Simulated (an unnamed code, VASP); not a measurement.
# SnSe: VASP beside the unnamed code

Wanted: the spread between two codes on one cell, functional and k mesh. The cell is generated by rule, not measured, and may not be a known phase. The cell is taken from a series of VASP runs on this material, whose earlier steps may have relaxed, scaled or displaced it; both programs get it as it stands. Valence electrons are named where the data sets of a main pair hold unlike numbers.

Method: plane waves, with VASP 6.6.1 beside it; band structure at PBE, spin-orbit coupling, in the unnamed code.

The structure was built from a prototype and need not be the compound's stable phase.

### 1. The structure

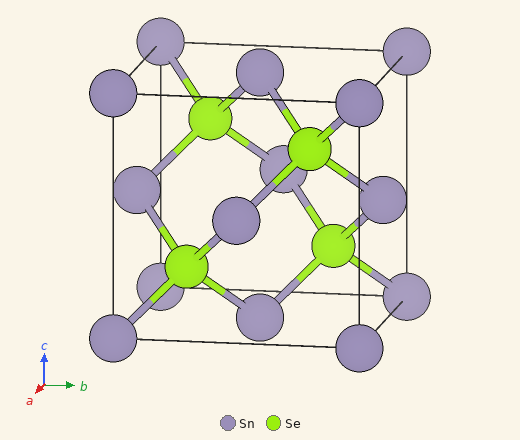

Start, viewed slightly off an axis; tin purple, selenium green. This picture shows the conventional cell, with its axes. Bonds to atoms that aren't drawn are left out. Some periodic images of atoms are drawn too.

### 2. VASP: band structure, PBE, spin-orbit coupling

With cell and atoms fixed, the geometry can't cause a difference; cores, projectors, grids and the points listed under the comparison can.

Lines of VASP's logs that name or quote its potential files are left out.

Contents of INCAR:

```
SYSTEM = SnSe
PREC = Accurate
ENCUT = 400
EDIFF = 1E-06
NELM = 100
ISMEAR = 0
SIGMA = 0.02
LREAL = .FALSE.
ALGO = Normal
GGA = PE
LNONCOLLINEAR = .TRUE.
MAGMOM = 0 0 0 0 0 0
NBANDS = 32
GGA_COMPAT = .FALSE.
LASPH = .TRUE.
LSORBIT = .TRUE.
LORBIT = 11
LWAVE = .FALSE.
LCHARG = .FALSE.
KPAR = 4
ISIF = 2
```

Contents of POSCAR:

```
SnSe
1.0
    0.0000000000      3.0253200000      3.0253200000
    3.0253200000      0.0000000000      3.0253200000
    3.0253200000      3.0253200000      0.0000000000
Sn Se
1 1
Direct
    0.0000000000      0.0000000000      0.0000000000
    0.2500000000      0.2500000000      0.2500000000
```

Contents of KPOINTS:

```
Automatic mesh
0
Gamma
8 8 8
0 0 0
```

Contents of KPOINTS_OPT:

```
Line mode
16
Line-mode
Reciprocal
  0.00000000   0.00000000   0.00000000 GAMMA
  0.50000000   0.00000000   0.50000000 X

  0.50000000   0.00000000   0.50000000 X
  0.50000000   0.25000000   0.75000000 W

  0.50000000   0.25000000   0.75000000 W
  0.37500000   0.37500000   0.75000000 K

  0.37500000   0.37500000   0.75000000 K
  0.00000000   0.00000000   0.00000000 GAMMA

  0.00000000   0.00000000   0.00000000 GAMMA
  0.50000000   0.50000000   0.50000000 L

  0.50000000   0.50000000   0.50000000 L
  0.62500000   0.25000000   0.62500000 U

  0.62500000   0.25000000   0.62500000 U
  0.50000000   0.25000000   0.75000000 W

  0.50000000   0.25000000   0.75000000 W
  0.50000000   0.50000000   0.50000000 L

  0.50000000   0.50000000   0.50000000 L
  0.37500000   0.37500000   0.75000000 K

  0.62500000   0.25000000   0.62500000 U
  0.50000000   0.00000000   0.50000000 X
```

PAW data sets: Sn_d and Se (PBE family, release 64).

The run is started by

```console
$ mpirun -np 4 vasp_ncl
```

Numbers of over 12 decimals in the logs are rounded to 6 here.

Log:

```text
[banner, memory and clock lines left out]
running    4 mpi-ranks, on    1 nodes
 distrk:  each k-point on    1 cores,    4 groups
 distr:  one band on    1 cores,    1 groups

 POSCAR found type information on POSCAR SnSe
 POSCAR found :  2 types and       2 ions
 LDA part: xc-table for (Slater+PW92), standard interpolation
 POSCAR, INCAR and KPOINTS ok, starting setup
 FFT: planning ... GRIDC
 FFT: planning ... GRID_SOFT
 FFT: planning ... GRID
 WAVECAR not read
 entering main loop
       N       E                     dE             d eps       ncg     rms          rms(c)
DAV:   1     0.175434555785E+03    0.17543E+03   -0.80331E+03  2896   0.134E+03
DAV:   2     0.174548173503E+02   -0.15798E+03   -0.15153E+03  2840   0.409E+02
DAV:   3    -0.594162653163E+01   -0.23396E+02   -0.22901E+02  3344   0.135E+02
DAV:   4    -0.693501406718E+01   -0.99339E+00   -0.99119E+00  3248   0.314E+01
DAV:   5    -0.696278377158E+01   -0.27770E-01   -0.27768E-01  3856   0.520E+00    0.623E+00
DAV:   6    -0.679704002301E+01    0.16574E+00   -0.27214E-01  3776   0.347E+00    0.387E+00
DAV:   7    -0.678684169652E+01    0.10198E-01   -0.87369E-02  3120   0.144E+00    0.147E+00
DAV:   8    -0.678540720918E+01    0.14345E-02   -0.43838E-03  3400   0.623E-01    0.665E-01
DAV:   9    -0.678548218320E+01   -0.74974E-04   -0.89346E-04  3608   0.182E-01    0.689E-02
DAV:  10    -0.678548604322E+01   -0.38600E-05   -0.14084E-04  3808   0.144E-01    0.316E-02
DAV:  11    -0.678550107963E+01   -0.15036E-04   -0.28906E-05  3072   0.356E-02    0.145E-02
DAV:  12    -0.678550339453E+01   -0.23149E-05   -0.86682E-06  3376   0.332E-02    0.441E-03
DAV:  13    -0.678550376535E+01   -0.37082E-06   -0.68642E-07  2568   0.751E-03
   1 F= -.67855038E+01 E0= -.67853596E+01  d E =-.288361E-03  mag=    -0.0000    -0.0000     0.0000
 Start KPOINTS_OPT (optional k-point list driver)
k-point batch [1-43\160]
       N       E                     dE             ncg
DAV:   1     0.651546786586E+03   -0.19430E+05     2968
DAV:   2    -0.603867791461E+04   -0.66902E+04     2824
DAV:   3    -0.701605639326E+04   -0.97738E+03     3392
DAV:   4    -0.705813688277E+04   -0.42080E+02     3240
DAV:   5    -0.705936463344E+04   -0.12278E+01     4080
DAV:   6    -0.705938493145E+04   -0.20298E-01     3544
DAV:   7    -0.705938590333E+04   -0.97188E-03     4144
DAV:   8    -0.705938591419E+04   -0.10853E-04     2920
DAV:   9    -0.705938591448E+04   -0.29558E-06     2184
[...]
k-point batch [130-160\160]
       N       E                     dE             ncg
DAV:   1     0.656277658427E+04   -0.16628E+05     2128
DAV:   2     0.168508311088E+04   -0.48777E+04     2072
DAV:   3     0.995933069087E+03   -0.68915E+03     2392
DAV:   4     0.967484886743E+03   -0.28448E+02     2432
DAV:   5     0.966666958040E+03   -0.81793E+00     2744
DAV:   6     0.966647794496E+03   -0.19164E-01     2632
DAV:   7     0.966646727224E+03   -0.10673E-02     2824
DAV:   8     0.966646717043E+03   -0.10181E-04     2256
DAV:   9     0.966646716528E+03   -0.51452E-06     1528
```

OUTCAR, selected parts (step 2):

```text
ion  position               nearest neighbor table
   1  0.000  0.000  0.000-   2 2.62   2 2.62   2 2.62   2 2.62
   2  0.250  0.250  0.250-   1 2.62   1 2.62   1 2.62   1 2.62

  LATTYP: Found a face centered cubic cell.
 ALAT       =     6.0506400000

 Subroutine GETGRP returns: Found 24 space group operations
 (whereof 24 operations were pure point group operations)

The static configuration has the point symmetry T_d .

 Found     43 irreducible k-points:

   k-points           NKPTS =     43   k-points in BZ     NKDIM =     43   number of bands    NBANDS=     32

   dimension x,y,z NGX =    28 NGY =   28 NGZ =   28
   dimension x,y,z NGXF=    56 NGYF=   56 NGZF=   56

   ENCUT  =  400.0 eV  29.40 Ry    5.42 a.u.   6.98  6.98  6.98*2*pi/ulx,y,z

   NELECT =      20.0000    total number of electrons

 k-points in reciprocal lattice and weights: Automatic mesh
   0.00000000  0.00000000  0.00000000       0.002
   0.12500000  0.00000000  0.00000000       0.008
  -0.12500000  0.00000000  0.00000000       0.008
   0.25000000  0.00000000  0.00000000       0.008
  -0.25000000  0.00000000  0.00000000       0.008
   0.37500000  0.00000000  0.00000000       0.008
  -0.37500000  0.00000000  0.00000000       0.008
   0.50000000  0.00000000  0.00000000       0.008
   0.12500000  0.12500000  0.00000000       0.012
[...]
-0.37500000  0.50000000  0.12500000       0.023
  -0.25000000  0.50000000  0.25000000       0.012

 average (electrostatic) potential at core
       1-101.4824       2 -53.2728

 E-fermi :   6.0539

 k-point     1 :       0.0000    0.0000    0.0000
  band No.  band energies     occupation
    ...
     16       2.5222      1.00000
     17       2.9426      1.00000
     18       2.9426      1.00000
     19       2.9426      1.00000
     20       2.9426      1.00000
     21       7.0112      0.00000
     22       7.0112      0.00000
     23       7.5582      0.00000
     24       7.5582      0.00000
     25       7.5582      0.00000
    ...

 k-point     2 :       0.1250    0.0000    0.0000
  band No.  band energies     occupation
    ...
     16       2.5051      1.00000
     17       2.8002      1.00000
     18       2.8058      1.00000
     19       3.5777      1.00000
     20       3.5777      1.00000
     21       7.2270      0.00000
     22       7.2270      0.00000
     23       7.6227      0.00000
     24       7.6227      0.00000
     25       7.7901      0.00000
    ...

 k-point     3 :      -0.1250    0.0000    0.0000
  band No.  band energies     occupation
    ...
     16       2.5051      1.00000
     17       2.8002      1.00000
     18       2.8058      1.00000
     19       3.5777      1.00000
     20       3.5777      1.00000
     21       7.2270      0.00000
     22       7.2270      0.00000
     23       7.6227      0.00000
     24       7.6227      0.00000
     25       7.7901      0.00000
    ...

  Total        6.4978075      6.4978075      6.4978075      0.0000000      0.0000000      0.0000000
  in kB      187.9894473    187.9894473    187.9894473      0.0000000      0.0000000      0.0000000
  external PRESSURE =     187.9894473 kB  Pullay stress =       0.0000000 kB

  energy-cutoff  :      400.00
  volume of cell :       55.38
      direct lattice vectors                 reciprocal lattice vectors
     0.000000000  3.025320000  3.025320000    -0.165271773  0.165271773  0.165271773
     3.025320000  0.000000000  3.025320000     0.165271773 -0.165271773  0.165271773
     3.025320000  3.025320000  0.000000000     0.165271773  0.165271773 -0.165271773

 POSITION                                       TOTAL-FORCE (eV/Angst)
 -----------------------------------------------------------------------------------
      0.00000      0.00000      0.00000         0.000000      0.000000     -0.000000
      1.51266      1.51266      1.51266        -0.000000     -0.000000      0.000000
 -----------------------------------------------------------------------------------
    total drift:                                0.000000      0.000000      0.000000

  FREE ENERGIE OF THE ION-ELECTRON SYSTEM (eV)
  ---------------------------------------------------
  free  energy   TOTEN  =        -6.7855037653 eV

  energy  without entropy=       -6.7852154047  energy(sigma->0) =       -6.78535959

 Spin-Orbit-Coupling matrix elements
 Ion:    1  E_soc:     -0.0939104
 Ion:    2  E_soc:     -0.0534378

 total charge
# of ion       s       p       d       tot
------------------------------------------
    1        1.369   0.926  10.034  12.329
    2        1.517   2.355   0.054   3.926
--------------------------------------------------
tot          2.886   3.281  10.088  16.255

 magnetization (x)
# of ion       s       p       d       tot
------------------------------------------
    1        0.000  -0.000   0.000   0.000
    2       -0.000   0.000  -0.000   0.000
--------------------------------------------------
tot          0.000   0.000  -0.000   0.000

 magnetization (y)
# of ion       s       p       d       tot
------------------------------------------
    1        0.000   0.000   0.000   0.000
    2        0.000   0.000   0.000   0.000
--------------------------------------------------
tot          0.000   0.000   0.000   0.000

 magnetization (z)
# of ion       s       p       d       tot
------------------------------------------
    1       -0.000  -0.000   0.000  -0.000
    2       -0.000  -0.000  -0.000  -0.000
--------------------------------------------------
tot         -0.000  -0.000  -0.000  -0.000

[... 3 further parts left out ...]
```

The run ends at a pressure of 18.80 GPa.

### 3. The unnamed code: band structure, PBE, spin-orbit coupling

The unnamed code runs on its fully relativistic PAW (standard-fr) files.

The same cell, functional, mesh and smearing now go to the unnamed code, which takes its cutoff from its data sets.

Contents of input.yaml:

```yaml
crystal:
  lattice:
    - [0.0, 3.02532, 3.02532]
    - [3.02532, 0.0, 3.02532]
    - [3.02532, 3.02532, 0.0]
  atoms:
    - { symbol: Sn, position: [0.0, 0.0, 0.0] }
    - { symbol: Se, position: [0.25, 0.25, 0.25] }
hamiltonian:
  xc: pbe
  pseudopotentials: { kind: paw_fr }
magnetization:
  noncollinear: true
  spin_orbit: true
kpoints:
  mp_grid: { grid: [8, 8, 8] }
  band_path:
    path:
      - [0.0, 0.0, 0.0]
      - [0.16667, 0.0, 0.16667]
      - [0.33333, 0.0, 0.33333]
      - [0.5, 0.0, 0.5]
      - [0.5, 0.08333, 0.58333]
      - [0.5, 0.18333, 0.68333]
      - [0.5, 0.25, 0.75]
      - [0.45, 0.3, 0.75]
      - [0.40833, 0.34167, 0.75]
      - [0.35, 0.35, 0.7]
      - [0.225, 0.225, 0.45]
      - [0.075, 0.075, 0.15]
      - [0.03333, 0.03333, 0.03333]
      - [0.23333, 0.23333, 0.23333]
      - [0.4, 0.4, 0.4]
      - [0.51667, 0.46667, 0.51667]
      - [0.55833, 0.38333, 0.55833]
      - [0.60833, 0.28333, 0.60833]
      - [0.60833, 0.25, 0.64167]
      - [0.55833, 0.25, 0.69167]
      - [0.51667, 0.25, 0.73333]
      - [0.5, 0.3, 0.7]
      - [0.5, 0.38333, 0.61667]
      - [0.5, 0.48333, 0.51667]
      - [0.475, 0.475, 0.55]
      - [0.425, 0.425, 0.65]
      - [0.38333, 0.38333, 0.73333]
      - [0.59167, 0.18333, 0.59167]
      - [0.55, 0.1, 0.55]
      - [0.5, 0.0, 0.5]
    npoints: 1
scf:
  occupations: { method: gaussian, width: 0.02 }
  n_extra_bands: 14
output:
  forces: true
  stress: true
  eigenvalues: true
```

The run is started by

```console
$ dft run input.yaml --threads 2 --pin off --max-ram 4608MiB --backend cpu --events-out ev --progress --plain --runs-dir out
```

Log:

```text
scf.n_extra_bands = 14 over 30 filled bands (N_el = 30.0): the run solves 44 bands
Engine: dft, aarch64-unknown-linux-gnu
Pseudopotentials: kind: paw_fr
Pseudopotential: Sn, paw_fr, valence charge 14, recommended cutoff 420 eV (normal), Sn.paw#standard-fr
Pseudopotential: Se, paw_fr, valence charge 16, recommended cutoff 420 eV (normal), Se.paw#standard-fr
Functional definition: PBE
  parameter kappa = 0.804
  parameter beta = 0.066725
  exchange = pbe_x(kappa = kappa, mu = beta*pi^2/3)
  correlation = pbe_c(beta = beta)
non-collinear run that drives no moment, with spin-orbit: no starting moment large enough to seed its density (crystal.atoms[].spin), no starting occupations that ask for one, no magnetisation constraint and no magnetic field, so the semilocal B_xc is pinned to zero
Crystal: 2 atoms, lattice volume = 55.379 Å³
Basis set: ecut = 420 eV, 1067 PW (Γ), exchange–correlation on 60×60×60 points (8 copies of the dense FFT grid, shifted against one another)
Bands: 44, of which v1, the nominal top of the filled ones, is band 30 counted from 1 (29 counted from 0)
Symmetry: 24 space group operations + 24 with time reversal
Magnetic group: BNS 216.75 (UNI 1577), of the structure as read, at distance tolerance 3.8e-5 Å
k-points: 29 of 512 (time reversal used)
Projection manifold: j_resolved (fully-relativistic pseudo-atomic orbitals)
Non-local potential: Sn, projectors of the file, l = 0: 2, l = 1: 4, l = 2: 4, l = 3: 4
Non-local potential: Se, projectors of the file, l = 0: 2, l = 1: 4, l = 2: 6, l = 3: 2
PAW form: soft (Blöchl's): semilocal exchange-correlation on the pseudo side does not see the compensation charge
PAW one-centre angular grid: Sn, 590 points (default); XC on 64 Gauss nodes
PAW one-centre angular grid: Se, 590 points (default); XC on 96 Gauss nodes
Initial density: superposition of atomic densities (chi_scale 0.1, normalization cell, long waves kept (reshape's long-wave potential 0.00 eV rms))
Initial wavefunctions: pseudopotential atomic-orbital guess
Functional: x = pbe(κ = 0.804, μ = 0.219515), c = pbe(β = 0.066725)
SCF iter   1: F=—  HF=-11495.167193 eV  |F-HF|=—  |Δ(HF+E_count)|=         —  Δρ=2.57e-2  dr2=4.58e-1  dr2_m=0.00e0 (ungated)  ethr=3.10e-3  |M|=0.00e0 ∫|m|=0.00e0 μB  |m|>n=0.0e0 m-floor=0.0e0 τ_xc=0.0e0  β_m=0.30  ⟨swp⟩=8.6  Hψ=7326  notcnv=0  defer=38
preconditioner: auto → none  [insulator: Δε(μ)=0.040 eV  Ē_g=12.332 eV  σ=0.020 eV  W_gap=0.58  n_scr=14 (ndim 8)  ℏωp=15.8 eV  f_vac=0.023  D(μ)=1.26/eV (n_scr^D=8)  ε∞_Penn≈2.6]
SCF iter   2: F=—  HF=-11495.015559 eV  |F-HF|=—  |Δ(HF+E_count)|=   1.52e-1  Δρ=1.44e-2  dr2=1.08e-1  dr2_m=0.00e0 (ungated)  ethr=1.53e-3  |M|=0.00e0 ∫|m|=0.00e0 μB  |m|>n=0.0e0 m-floor=0.0e0 τ_xc=0.0e0  β_m=0.41  ⟨swp⟩=3.4  Hψ=2260  notcnv=0  defer=208
SCF iter   3: F=—  HF=-11494.974566 eV  |F-HF|=—  |Δ(HF+E_count)|=   4.10e-2  Δρ=5.23e-3  dr2=1.11e-2  dr2_m=0.00e0 (ungated)  ethr=3.59e-4  |M|=0.00e0 ∫|m|=0.00e0 μB  |m|>n=0.0e0 m-floor=0.0e0 τ_xc=0.0e0  β_m=0.51  ⟨swp⟩=3.2  Hψ=1856  notcnv=0  defer=208
SCF iter   4: F=—  HF=-11494.970150 eV  |F-HF|=—  |Δ(HF+E_count)|=   4.42e-3  Δρ=8.31e-4  dr2=2.74e-4  dr2_m=0.00e0 (ungated)  ethr=3.70e-5  |M|=0.00e0 ∫|m|=0.00e0 μB  |m|>n=0.0e0 m-floor=0.0e0 τ_xc=0.0e0  β_m=0.54  ⟨swp⟩=2.9  Hψ=2075  notcnv=0  defer=208
SCF iter   5: F=—  HF=-11494.970101 eV  |F-HF|=—  |Δ(HF+E_count)|=   4.89e-5  Δρ=1.48e-4  dr2=6.49e-6  dr2_m=0.00e0 (ungated)  ethr=9.12e-7  |M|=0.00e0 ∫|m|=0.00e0 μB  |m|>n=0.0e0 m-floor=0.0e0 τ_xc=0.0e0  β_m=0.69  ⟨swp⟩=2.8  Hψ=2118  notcnv=0  defer=208
SCF iter   6: F=—  HF=-11494.970110 eV  |F-HF|=—  |Δ(HF+E_count)|=   9.31e-6  Δρ=2.96e-5  dr2=2.80e-7  dr2_m=0.00e0 (ungated)  ethr=2.16e-8  |M|=0.00e0 ∫|m|=0.00e0 μB  |m|>n=0.0e0 m-floor=0.0e0 τ_xc=0.0e0  β_m=0.71  ⟨swp⟩=2.0  Hψ=2072  notcnv=0  defer=208
SCF iter   7: F=-11494.970110 eV  HF=-11494.970110 eV  |F-HF|=2.22e-9  |Δ(HF+E_count)|=   3.42e-8  Δρ=4.46e-6  dr2=6.28e-9  dr2_m=0.00e0 (ungated)  ethr=3.33e-10  |M|=0.00e0 ∫|m|=0.00e0 μB  |m|>n=0.0e0 m-floor=0.0e0 τ_xc=0.0e0  ⟨swp⟩=10.8  Hψ=6625  notcnv=0
SCF 1 converged in 7 iterations: F = -11494.970110 eV  dr2 = 6.28e-9
  greatest PAW one-centre occupation: 0.999 electrons in one spin orbital (limit 2), on the Se atom at site 1 (counted from 0), in its partial waves of l = 2
NSCF: frozen V_eff on 30 k-points
SCF converged after 7 iterations
Magnetization: |M| = 0.0000 μB,  M = (+0.0000, +0.0000, +0.0000) μB
Absolute magnetization: 0.0000 μB (∫|m|)
  site 0: m = (+0.0000, +0.0000, +0.0000) μB, |m| = 0.0000 μB  (R = 1.08 Å)
  site 1: m = (+0.0000, +0.0000, +0.0000) μB, |m| = 0.0000 μB  (R = 1.08 Å)
Free energy (F): -11494.970110 eV
Harris-Foulkes:  -11494.970110 eV  (|F-HF|=2.22e-9)
Internal energy: -11494.969827 eV  (E = F + TS)
E sigma→0 (E₀):  -11494.969969 eV
Entropy (-TS):   -0.000283 eV (-0.142 meV/atom)
Fermi energy:    9.481957 eV
--- Per-component energies (eV) ---
  E_band       = -486.522549
  E_kinetic    = 310.444768
  E_local      = -3653.899033  (includes V_loc(G=0)·N_el)
  E_nonlocal   = -627.837613
  E_hartree    = 1906.904094
  E_xc         = -490.432098
  E_vxc        = -198.322278  (∫ρ·V_xc dr)
  E_paw        = -6046.692004  (= ΣΔE_a)
  E_vpaw       = -130.713575  (= ΣTr[D̂ρ^β])
  E_aug_tail   = -0.000592  (compensation charges beyond the density's cutoff)
  E_ewald      = -2893.457348
  E_smearing   = -0.000283  (= −TS)
  E_closure    = -0.000000  (closes the sum)
  Σ components = -11494.970110   (vs F -11494.970110, Δ=0.00e0)
--- Forces (eV/Å), atoms counted from 1 ---
  atom   1  Sn    -0.00000000     0.00000000     0.00000000
  atom   2  Se     0.00000000    -0.00000000     0.00000000
  max |Σ_I F_I| component: 4.07e-16 eV/Å
--- Stress (GPa, compression-positive) ---
       18.748118      -0.000000      -0.000000
        0.000000      18.748118       0.000000
       -0.000000       0.000000      18.748118
  P = ⅓ Tr σ = 18.7481 GPa (187.481 kbar)
--- Band table (eV; the first three rows and the last of 29) ---
  k-point 0: bands = [... 26 lower, 6.3693, 6.3693, 6.3693, 6.3693, 10.4288, 10.4288, 10.9921, 10.9921, ... 10 higher]
  k-point 1: bands = [... 26 lower, 6.2273, 6.2328, 7.0027, 7.0027, 10.6465, 10.6465, 11.0547, 11.0547, ... 10 higher]
  k-point 2: bands = [... 26 lower, 5.9370, 5.9440, 7.3414, 7.3414, 11.2532, 11.2532, 11.6328, 11.6341, ... 10 higher]
  k-point 28: bands = [... 26 lower, 3.9986, 4.1073, 10.0711, 10.2932, 11.2755, 11.3232, 11.3990, 11.7597, ... 10 higher]
```

Run time: 25 s. Hardware: 2 threads of Arm Neoverse N1, shared host; peak memory 0.53 GiB.

### 4. Side by side

Known differences besides the potentials themselves: spin-orbit coupling enters by fully relativistic files in the unnamed code and inside the spheres in VASP; the data sets hold 30 valence electrons in the unnamed code (on its fully relativistic PAW (standard-fr) files) and 20 in VASP; the cutoff is 420 eV in the unnamed code and 400 eV in VASP. Total energies have different zeros and are not compared.

The two programs side by side:

| quantity | unnamed code | VASP | difference |
| --- | --- | --- | --- |
| pressure (GPa) | 18.75 | 18.80 | -0.05 |

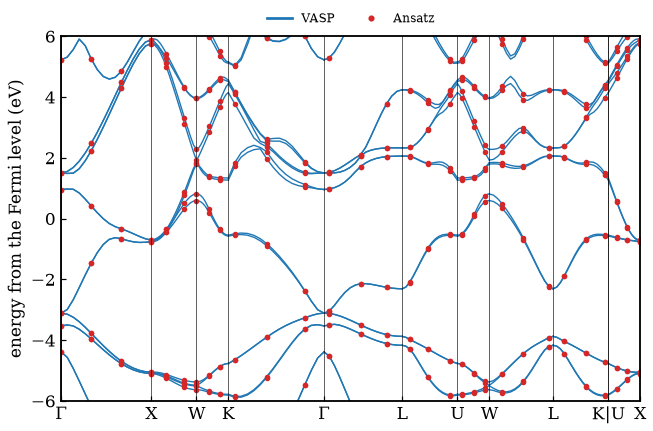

Bands from VASP (lines) and levels from the unnamed code (dots). Dots without a line are higher empty bands that the VASP plot leaves out.

Levels from 3 eV below to 2 eV above the Fermi level differ by 3 meV r.m.s. and 10 meV at most; each VASP level is matched to the nearest of the unnamed code, which flatters the figure a little. The unnamed code's pressure holds a Pulay correction of 0.04 GPa; VASP's holds none.

### 5. What came out

| Item | Value |
| --- | --- |
| r.m.s. difference of levels near the Fermi level (band structure, PBE, spin-orbit coupling) | 3.4 meV |

In words: The r.m.s. difference of levels near the Fermi level is 3.4 meV (band structure, PBE, spin-orbit coupling), within the 80 meV picked in this series as the mark of a large difference. The data sets hold unlike numbers of valence electrons (30 in the unnamed code and 20 in VASP), so part of the differences comes from the potentials. 1 further run of this series is not shown here. How closely two codes agree says nothing of how well the functional describes the real material.

[Lines on the potential files, build, host, timing and source positions are cut from VASP's logs without a mark.]

[Logs are printed without paths, hosts, clocks, repeated set-up lines and the standing remarks that a program may print on its own settings, such as how far it seeks lower states.]

[Hosts, paths, dates, database ids (printed as entryN), source tags and the programs' standing remarks are cut or masked in the printed files.]
